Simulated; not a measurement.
# Work function of Pt(331)

A slab of Pt(331) between vacuum on both sides (PBE with spin–orbit coupling, 14 × 14 k-points in the plane). The curve is the electrostatic potential energy of an electron, averaged over planes parallel to the surface; zero is the Fermi level.

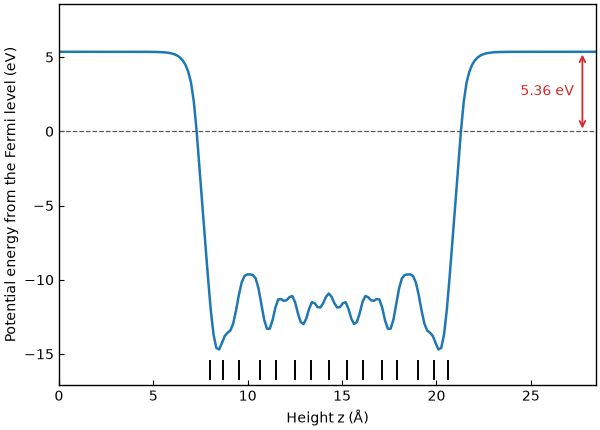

Away from the slab the potential is flat, and its height above the Fermi level is the work function: 5.36 eV on both faces. The ticks at the foot mark the 15 atomic layers, 12.6 Å from the first to the last. Near the atoms the curve depends on how their cores are smoothed; only its flat parts count here.

Values given without a source come from calculations.

Cost of the run (SCF, PBE, spin-orbit, Pt, 15 atoms, k-mesh 14×14×1, cutoff 420 eV): 18 min of wall time on 8 threads of Arm Neoverse V2, shared host.
